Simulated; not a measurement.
# Molecular dynamics, with input and output: CH$_{5}$AlBFS (part 1 of 2)

CH$_{5}$AlBFS, computed with UKS PBE/STO-3G.

It belongs to a series of runs on one base structure; here: dynamics from the start. Figures and captions count atoms from 1; the log counts them from 0 in places.

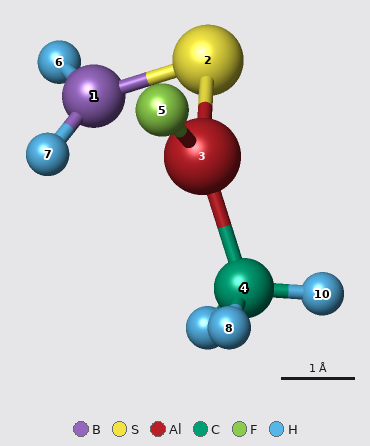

The structure as given in the input (ball-and-stick view, seen at a tilt; atoms are numbered from 1 in the order of the input). Sticks mark near contacts.

**Input**
```yaml
crystal:
  periodic: [false, false, false]
  atoms:
    - { symbol: B, position_ang: [-0.642603, 2.123819, -0.300594] }
    - { symbol: S, position_ang: [0.681256, 1.479356, -1.220923] }
    - { symbol: Al, position_ang: [0.935389, -0.156478, 0.178996] }
    - { symbol: C, position_ang: [-0.017416, -1.80922, 0.011027] }
    - { symbol: F, position_ang: [2.012938, 0.078567, 1.388282] }
    - { symbol: H, position_ang: [-1.184384, 3.104353, -0.659315] }
    - { symbol: H, position_ang: [-1.035149, 1.613534, 0.692376] }
    - { symbol: H, position_ang: [0.16701, -2.481635, 0.865769] }
    - { symbol: H, position_ang: [-1.107215, -1.647235, -0.050119] }
    - { symbol: H, position_ang: [0.273273, -2.35606, -0.902598] }
magnetization:
  spin_polarized: true
basis:
  gaussian: { orbitals: STO-3G }
hamiltonian:
  xc: pbe
md:
  timestep: 0.25
  n_steps: 88
  ensemble: nve
  temperature: 2000.0
  initial_velocities: maxwell_boltzmann
  seed: 757272
  masses: [{ species: H, mass: 2.014 }]
```

Launched with:
```bash
dft run input.yaml --threads 1 --pin off --max-ram 2048MiB --backend cpu --events-out ev --progress --plain --runs-dir out
```

**Log**
```
Engine: dft, x86_64-unknown-linux-gnu
Functional definition: PBE
  parameter kappa = 0.804
  parameter beta = 0.06672455060314922
  exchange = pbe_x(kappa = kappa, mu = beta*pi^2/3)
  correlation = pbe_c(beta = beta)
516 factors; integrals over basis functions are off by at most 1.4e-5 eV
mean field evaluation 1: about -21670.1579 eV, gradient 1.9e1 eV
mean field evaluation 2: about -21656.1806 eV, gradient 5.8e1 eV
mean field evaluation 4: about -21672.7337 eV, gradient 3.7e0 eV
mean field evaluation 8: about -21672.7371 eV, gradient 6.7e-2 eV
mean field -21672.73712553 eV, -796.4583990544 hartree, gradient 1.3e-5 eV, S^2 0.000000; 0 other end points of the search recorded, 0 dependent functions left out
the calculation of the forces begins
reference -21672.73714746 eV, -796.4583998603 hartree; 27, 27 occupied and 11, 11 virtual orbitals, 516 factors
md step     0: t =     0.00 fs  T =  2000.0 K  F+E_penalty+E_count = -21672.73712553 eV  E_kin = 2.068160 eV  conserved = -21670.66896555 eV  (24 SCF iters)
these checks for a lower state are left out or cut short: starts, cluster_reference, orbital_swaps, neighbouring_geometries, increment
516 factors; integrals over basis functions are off by at most 1.4e-5 eV
mean field evaluation 16: about -21672.7329 eV, gradient 3.1e-1 eV
mean field -21672.73407514 eV, -796.4582869548 hartree, gradient 1.2e-5 eV, S^2 0.000000; 0 other end points of the search recorded, 0 dependent functions left out
the calculation of the forces begins
reference -21672.73409707 eV, -796.4582877606 hartree; 27, 27 occupied and 11, 11 virtual orbitals, 516 factors
md step     1: t =     0.25 fs  T =  1997.0 K  F+E_penalty+E_count = -21672.73407514 eV  E_kin = 2.065108 eV  conserved = -21670.66896751 eV  (23 SCF iters)
[... from here on the SCF iterations and repeated set-up lines of each step are left out, up to the last step ...]
md step     2: t =     0.50 fs  T =  1988.2 K  F+E_penalty+E_count = -21672.72493461 eV  E_kin = 2.055976 eV  conserved = -21670.66895887 eV  (22 SCF iters)
md step     3: t =     0.75 fs  T =  1973.7 K  F+E_penalty+E_count = -21672.70987014 eV  E_kin = 2.040930 eV  conserved = -21670.66894054 eV  (23 SCF iters)
md step     4: t =     1.00 fs  T =  1953.7 K  F+E_penalty+E_count = -21672.68920170 eV  E_kin = 2.020289 eV  conserved = -21670.66891316 eV  (23 SCF iters)
md step     5: t =     1.25 fs  T =  1928.8 K  F+E_penalty+E_count = -21672.66338612 eV  E_kin = 1.994507 eV  conserved = -21670.66887918 eV  (22 SCF iters)
md step     6: t =     1.50 fs  T =  1899.4 K  F+E_penalty+E_count = -21672.63299133 eV  E_kin = 1.964152 eV  conserved = -21670.66883949 eV  (22 SCF iters)
md step     7: t =     1.75 fs  T =  1866.3 K  F+E_penalty+E_count = -21672.59867498 eV  E_kin = 1.929879 eV  conserved = -21670.66879584 eV  (22 SCF iters)
md step     8: t =     2.00 fs  T =  1830.0 K  F+E_penalty+E_count = -21672.56115900 eV  E_kin = 1.892409 eV  conserved = -21670.66874964 eV  (22 SCF iters)
md step     9: t =     2.25 fs  T =  1791.5 K  F+E_penalty+E_count = -21672.52120672 eV  E_kin = 1.852504 eV  conserved = -21670.66870238 eV  (22 SCF iters)
md step    10: t =     2.50 fs  T =  1751.3 K  F+E_penalty+E_count = -21672.47959981 eV  E_kin = 1.810945 eV  conserved = -21670.66865503 eV  (23 SCF iters)
md step    11: t =     2.75 fs  T =  1710.2 K  F+E_penalty+E_count = -21672.43711857 eV  E_kin = 1.768510 eV  conserved = -21670.66860885 eV  (22 SCF iters)
md step    12: t =     3.00 fs  T =  1669.1 K  F+E_penalty+E_count = -21672.39452284 eV  E_kin = 1.725958 eV  conserved = -21670.66856520 eV  (22 SCF iters)
md step    13: t =     3.25 fs  T =  1628.5 K  F+E_penalty+E_count = -21672.35253377 eV  E_kin = 1.684009 eV  conserved = -21670.66852439 eV  (22 SCF iters)
md step    14: t =     3.50 fs  T =  1589.2 K  F+E_penalty+E_count = -21672.31182053 eV  E_kin = 1.643333 eV  conserved = -21670.66848770 eV  (22 SCF iters)
md step    15: t =     3.75 fs  T =  1551.6 K  F+E_penalty+E_count = -21672.27298525 eV  E_kin = 1.604530 eV  conserved = -21670.66845573 eV  (23 SCF iters)
md step    16: t =     4.00 fs  T =  1516.4 K  F+E_penalty+E_count = -21672.23655177 eV  E_kin = 1.568123 eV  conserved = -21670.66842912 eV  (22 SCF iters)
md step    17: t =     4.25 fs  T =  1484.0 K  F+E_penalty+E_count = -21672.20295548 eV  E_kin = 1.534547 eV  conserved = -21670.66840837 eV  (23 SCF iters)
md step    18: t =     4.50 fs  T =  1454.6 K  F+E_penalty+E_count = -21672.17253489 eV  E_kin = 1.504141 eV  conserved = -21670.66839392 eV  (23 SCF iters)
md step    19: t =     4.75 fs  T =  1428.5 K  F+E_penalty+E_count = -21672.14552494 eV  E_kin = 1.477139 eV  conserved = -21670.66838603 eV  (22 SCF iters)
md step    20: t =     5.00 fs  T =  1405.8 K  F+E_penalty+E_count = -21672.12205251 eV  E_kin = 1.453668 eV  conserved = -21670.66838496 eV  (22 SCF iters)
md step    21: t =     5.25 fs  T =  1386.5 K  F+E_penalty+E_count = -21672.10213361 eV  E_kin = 1.433743 eV  conserved = -21670.66839077 eV  (26 SCF iters)
md step    22: t =     5.50 fs  T =  1370.6 K  F+E_penalty+E_count = -21672.08567302 eV  E_kin = 1.417270 eV  conserved = -21670.66840323 eV  (22 SCF iters)
md step    23: t =     5.75 fs  T =  1357.8 K  F+E_penalty+E_count = -21672.07246689 eV  E_kin = 1.404045 eV  conserved = -21670.66842208 eV  (23 SCF iters)
md step    24: t =     6.00 fs  T =  1347.8 K  F+E_penalty+E_count = -21672.06220809 eV  E_kin = 1.393761 eV  conserved = -21670.66844707 eV  (23 SCF iters)
md step    25: t =     6.25 fs  T =  1340.3 K  F+E_penalty+E_count = -21672.05449416 eV  E_kin = 1.386017 eV  conserved = -21670.66847736 eV  (23 SCF iters)
md step    26: t =     6.50 fs  T =  1334.8 K  F+E_penalty+E_count = -21672.04884010 eV  E_kin = 1.380328 eV  conserved = -21670.66851197 eV  (22 SCF iters)
md step    27: t =     6.75 fs  T =  1330.8 K  F+E_penalty+E_count = -21672.04469444 eV  E_kin = 1.376145 eV  conserved = -21670.66854970 eV  (22 SCF iters)
md step    28: t =     7.00 fs  T =  1327.6 K  F+E_penalty+E_count = -21672.04146002 eV  E_kin = 1.372871 eV  conserved = -21670.66858934 eV  (22 SCF iters)
md step    29: t =     7.25 fs  T =  1324.7 K  F+E_penalty+E_count = -21672.03851759 eV  E_kin = 1.369889 eV  conserved = -21670.66862848 eV  (23 SCF iters)
md step    30: t =     7.50 fs  T =  1321.6 K  F+E_penalty+E_count = -21672.03525664 eV  E_kin = 1.366591 eV  conserved = -21670.66866540 eV  (23 SCF iters)
md step    31: t =     7.75 fs  T =  1317.5 K  F+E_penalty+E_count = -21672.03110688 eV  E_kin = 1.362409 eV  conserved = -21670.66869788 eV  (22 SCF iters)
md step    32: t =     8.00 fs  T =  1312.1 K  F+E_penalty+E_count = -21672.02557371 eV  E_kin = 1.356850 eV  conserved = -21670.66872357 eV  (22 SCF iters)
md step    33: t =     8.25 fs  T =  1305.1 K  F+E_penalty+E_count = -21672.01827473 eV  E_kin = 1.349534 eV  conserved = -21670.66874034 eV  (22 SCF iters)
md step    34: t =     8.50 fs  T =  1296.1 K  F+E_penalty+E_count = -21672.00897406 eV  E_kin = 1.340228 eV  conserved = -21670.66874599 eV  (22 SCF iters)
md step    35: t =     8.75 fs  T =  1285.1 K  F+E_penalty+E_count = -21671.99761386 eV  E_kin = 1.328874 eV  conserved = -21670.66873936 eV  (23 SCF iters)
md step    36: t =     9.00 fs  T =  1272.3 K  F+E_penalty+E_count = -21671.98433533 eV  E_kin = 1.315616 eV  conserved = -21670.66871900 eV  (22 SCF iters)
md step    37: t =     9.25 fs  T =  1257.9 K  F+E_penalty+E_count = -21671.96949170 eV  E_kin = 1.300806 eV  conserved = -21670.66868546 eV  (23 SCF iters)
md step    38: t =     9.50 fs  T =  1242.7 K  F+E_penalty+E_count = -21671.95364249 eV  E_kin = 1.285002 eV  conserved = -21670.66864000 eV  (23 SCF iters)
md step    39: t =     9.75 fs  T =  1227.1 K  F+E_penalty+E_count = -21671.93753173 eV  E_kin = 1.268947 eV  conserved = -21670.66858516 eV  (22 SCF iters)
md step    40: t =    10.00 fs  T =  1212.2 K  F+E_penalty+E_count = -21671.92204637 eV  E_kin = 1.253522 eV  conserved = -21670.66852470 eV  (23 SCF iters)
md step    41: t =    10.25 fs  T =  1198.8 K  F+E_penalty+E_count = -21671.90815651 eV  E_kin = 1.239693 eV  conserved = -21670.66846334 eV  (22 SCF iters)
md step    42: t =    10.50 fs  T =  1187.9 K  F+E_penalty+E_count = -21671.89684128 eV  E_kin = 1.228435 eV  conserved = -21670.66840651 eV  (22 SCF iters)
md step    43: t =    10.75 fs  T =  1180.4 K  F+E_penalty+E_count = -21671.88900572 eV  E_kin = 1.220647 eV  conserved = -21670.66835920 eV  (22 SCF iters)
md step    44: t =    11.00 fs  T =  1177.0 K  F+E_penalty+E_count = -21671.88539936 eV  E_kin = 1.217073 eV  conserved = -21670.66832630 eV  (22 SCF iters)
md step    45: t =    11.25 fs  T =  1178.1 K  F+E_penalty+E_count = -21671.88654283 eV  E_kin = 1.218232 eV  conserved = -21670.66831130 eV  (26 SCF iters)
md step    46: t =    11.50 fs  T =  1184.0 K  F+E_penalty+E_count = -21671.89267407 eV  E_kin = 1.224358 eV  conserved = -21670.66831606 eV  (23 SCF iters)
md step    47: t =    11.75 fs  T =  1194.7 K  F+E_penalty+E_count = -21671.90371967 eV  E_kin = 1.235379 eV  conserved = -21670.66834056 eV  (23 SCF iters)
md step    48: t =    12.00 fs  T =  1209.7 K  F+E_penalty+E_count = -21671.91929537 eV  E_kin = 1.250912 eV  conserved = -21670.66838294 eV  (22 SCF iters)
md step    49: t =    12.25 fs  T =  1228.4 K  F+E_penalty+E_count = -21671.93873478 eV  E_kin = 1.270295 eV  conserved = -21670.66843975 eV  (22 SCF iters)
md step    50: t =    12.50 fs  T =  1250.0 K  F+E_penalty+E_count = -21671.96114252 eV  E_kin = 1.292636 eV  conserved = -21670.66850651 eV  (22 SCF iters)
md step    51: t =    12.75 fs  T =  1273.5 K  F+E_penalty+E_count = -21671.98546393 eV  E_kin = 1.316886 eV  conserved = -21670.66857822 eV  (23 SCF iters)
md step    52: t =    13.00 fs  T =  1297.7 K  F+E_penalty+E_count = -21672.01056290 eV  E_kin = 1.341913 eV  conserved = -21670.66864994 eV  (23 SCF iters)
md step    53: t =    13.25 fs  T =  1321.5 K  F+E_penalty+E_count = -21672.03529908 eV  E_kin = 1.366582 eV  conserved = -21670.66871724 eV  (22 SCF iters)
md step    54: t =    13.50 fs  T =  1344.0 K  F+E_penalty+E_count = -21672.05859725 eV  E_kin = 1.389821 eV  conserved = -21670.66877663 eV  (22 SCF iters)
md step    55: t =    13.75 fs  T =  1364.2 K  F+E_penalty+E_count = -21672.07950344 eV  E_kin = 1.410678 eV  conserved = -21670.66882559 eV  (23 SCF iters)
md step    56: t =    14.00 fs  T =  1381.3 K  F+E_penalty+E_count = -21672.09722549 eV  E_kin = 1.428363 eV  conserved = -21670.66886267 eV  (23 SCF iters)
md step    57: t =    14.25 fs  T =  1394.7 K  F+E_penalty+E_count = -21672.11115795 eV  E_kin = 1.442270 eV  conserved = -21670.66888783 eV  (22 SCF iters)
md step    58: t =    14.50 fs  T =  1404.1 K  F+E_penalty+E_count = -21672.12088983 eV  E_kin = 1.451989 eV  conserved = -21670.66890033 eV  (22 SCF iters)
md step    59: t =    14.75 fs  T =  1409.3 K  F+E_penalty+E_count = -21672.12620506 eV  E_kin = 1.457303 eV  conserved = -21670.66890168 eV  (23 SCF iters)
md step    60: t =    15.00 fs  T =  1410.1 K  F+E_penalty+E_count = -21672.12706776 eV  E_kin = 1.458175 eV  conserved = -21670.66889262 eV  (23 SCF iters)
md step    61: t =    15.25 fs  T =  1406.8 K  F+E_penalty+E_count = -21672.12360604 eV  E_kin = 1.454731 eV  conserved = -21670.66887517 eV  (23 SCF iters)
md step    62: t =    15.50 fs  T =  1399.5 K  F+E_penalty+E_count = -21672.11608806 eV  E_kin = 1.447237 eV  conserved = -21670.66885060 eV  (23 SCF iters)
md step    63: t =    15.75 fs  T =  1388.8 K  F+E_penalty+E_count = -21672.10489912 eV  E_kin = 1.436079 eV  conserved = -21670.66882025 eV  (22 SCF iters)
md step    64: t =    16.00 fs  T =  1374.9 K  F+E_penalty+E_count = -21672.09051811 eV  E_kin = 1.421732 eV  conserved = -21670.66878594 eV  (23 SCF iters)
md step    65: t =    16.25 fs  T =  1358.4 K  F+E_penalty+E_count = -21672.07349298 eV  E_kin = 1.404744 eV  conserved = -21670.66874869 eV  (23 SCF iters)
md step    66: t =    16.50 fs  T =  1340.0 K  F+E_penalty+E_count = -21672.05442017 eV  E_kin = 1.385710 eV  conserved = -21670.66871003 eV  (23 SCF iters)
md step    67: t =    16.75 fs  T =  1320.3 K  F+E_penalty+E_count = -21672.03392334 eV  E_kin = 1.365252 eV  conserved = -21670.66867115 eV  (23 SCF iters)
md step    68: t =    17.00 fs  T =  1299.7 K  F+E_penalty+E_count = -21672.01263448 eV  E_kin = 1.344002 eV  conserved = -21670.66863268 eV  (26 SCF iters)
md step    69: t =    17.25 fs  T =  1279.0 K  F+E_penalty+E_count = -21671.99117791 eV  E_kin = 1.322582 eV  conserved = -21670.66859573 eV  (22 SCF iters)
md step    70: t =    17.50 fs  T =  1258.7 K  F+E_penalty+E_count = -21671.97015376 eV  E_kin = 1.301593 eV  conserved = -21670.66856099 eV  (23 SCF iters)
md step    71: t =    17.75 fs  T =  1239.4 K  F+E_penalty+E_count = -21671.95012484 eV  E_kin = 1.281595 eV  conserved = -21670.66852952 eV  (23 SCF iters)
md step    72: t =    18.00 fs  T =  1221.5 K  F+E_penalty+E_count = -21671.93160316 eV  E_kin = 1.263101 eV  conserved = -21670.66850185 eV  (22 SCF iters)
md step    73: t =    18.25 fs  T =  1205.5 K  F+E_penalty+E_count = -21671.91503790 eV  E_kin = 1.246561 eV  conserved = -21670.66847712 eV  (22 SCF iters)
md step    74: t =    18.50 fs  T =  1191.7 K  F+E_penalty+E_count = -21671.90081149 eV  E_kin = 1.232353 eV  conserved = -21670.66845865 eV  (23 SCF iters)
md step    75: t =    18.75 fs  T =  1180.5 K  F+E_penalty+E_count = -21671.88922272 eV  E_kin = 1.220777 eV  conserved = -21670.66844523 eV  (23 SCF iters)
md step    76: t =    19.00 fs  T =  1172.1 K  F+E_penalty+E_count = -21671.88048686 eV  E_kin = 1.212049 eV  conserved = -21670.66843755 eV  (22 SCF iters)
md step    77: t =    19.25 fs  T =  1166.5 K  F+E_penalty+E_count = -21671.87472859 eV  E_kin = 1.206293 eV  conserved = -21670.66843564 eV  (23 SCF iters)
md step    78: t =    19.50 fs  T =  1163.9 K  F+E_penalty+E_count = -21671.87197993 eV  E_kin = 1.203541 eV  conserved = -21670.66843942 eV  (23 SCF iters)
md step    79: t =    19.75 fs  T =  1164.1 K  F+E_penalty+E_count = -21671.87217979 eV  E_kin = 1.203731 eV  conserved = -21670.66844845 eV  (23 SCF iters)
md step    80: t =    20.00 fs  T =  1166.9 K  F+E_penalty+E_count = -21671.87517707 eV  E_kin = 1.206714 eV  conserved = -21670.66846298 eV  (23 SCF iters)
md step    81: t =    20.25 fs  T =  1172.3 K  F+E_penalty+E_count = -21671.88073363 eV  E_kin = 1.212252 eV  conserved = -21670.66848201 eV  (22 SCF iters)
md step    82: t =    20.50 fs  T =  1179.8 K  F+E_penalty+E_count = -21671.88853419 eV  E_kin = 1.220029 eV  conserved = -21670.66850552 eV  (23 SCF iters)
md step    83: t =    20.75 fs  T =  1189.1 K  F+E_penalty+E_count = -21671.89819523 eV  E_kin = 1.229663 eV  conserved = -21670.66853247 eV  (24 SCF iters)
md step    84: t =    21.00 fs  T =  1199.8 K  F+E_penalty+E_count = -21671.90927954 eV  E_kin = 1.240718 eV  conserved = -21670.66856156 eV  (24 SCF iters)
md step    85: t =    21.25 fs  T =  1211.4 K  F+E_penalty+E_count = -21671.92131365 eV  E_kin = 1.252722 eV  conserved = -21670.66859167 eV  (24 SCF iters)
md step    86: t =    21.50 fs  T =  1223.5 K  F+E_penalty+E_count = -21671.93380692 eV  E_kin = 1.265186 eV  conserved = -21670.66862130 eV  (23 SCF iters)
md step    87: t =    21.75 fs  T =  1235.5 K  F+E_penalty+E_count = -21671.94627370 eV  E_kin = 1.277625 eV  conserved = -21670.66864899 eV  (23 SCF iters)
these checks for a lower state are left out or cut short: starts, cluster_reference, orbital_swaps, neighbouring_geometries, increment
517 factors; integrals over basis functions are off by at most 3.7e-5 eV
mean field -21671.95825639 eV, -796.4297761413 hartree, gradient 2.7e-5 eV, S^2 0.000000; 0 other end points of the search recorded, 0 dependent functions left out
the calculation of the forces begins
reference -21671.95827807 eV, -796.4297769382 hartree; 27, 27 occupied and 11, 11 virtual orbitals, 517 factors
517 factors; integrals over basis functions are off by at most 3.7e-5 eV
mean field -21671.95825639 eV, -796.4297761413 hartree, gradient 2.7e-5 eV, S^2 0.000000; 1 other end points of the search recorded, 0 dependent functions left out
the calculation of the forces begins
reference -21671.95827807 eV, -796.4297769382 hartree; 27, 27 occupied and 11, 11 virtual orbitals, 517 factors
md step    88: t =    22.00 fs  T =  1247.1 K  F+E_penalty+E_count = -21671.95825639 eV  E_kin = 1.289583 eV  conserved = -21670.66867336 eV  (26 SCF iters)
```

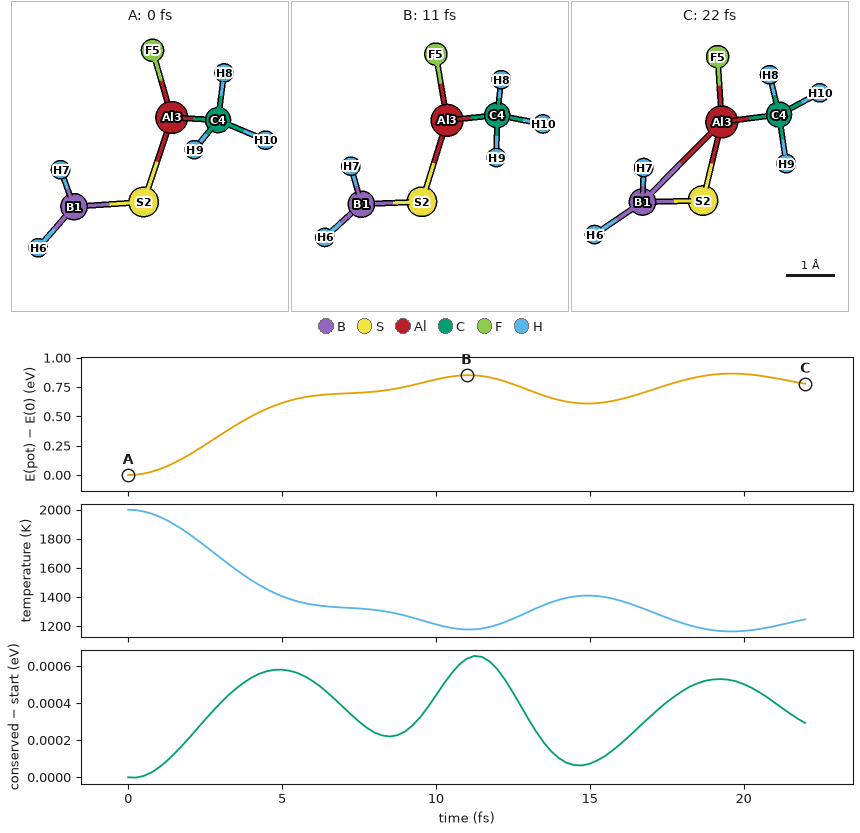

Frames of the molecular dynamics (ball-and-stick, seen at a tilt) above the curves, on which the letters mark them. The trajectory kept here has 89 frames over 22 fs. The temperature starts at 2000 K, ranges from 1164 to 2000 K and averages 1266 K over the second half. The potential energy ends 0.779 eV above its first value. The conserved quantity stays within 0.00066 eV. After an unweighted best fit of the last frame on the first, the root-mean-square displacement is 0.46 Å, and H10 has moved furthest (0.81 Å).

Cost: the PBE/STO-3G dynamics run behind this (10 atoms in its input) took 9.6 min (wall time) on one thread of Intel Xeon at 2.5 GHz (Skylake/Cascade Lake), with a peak memory of 0.12 GiB. The host was shared, so the time is rough. The program was a development build.
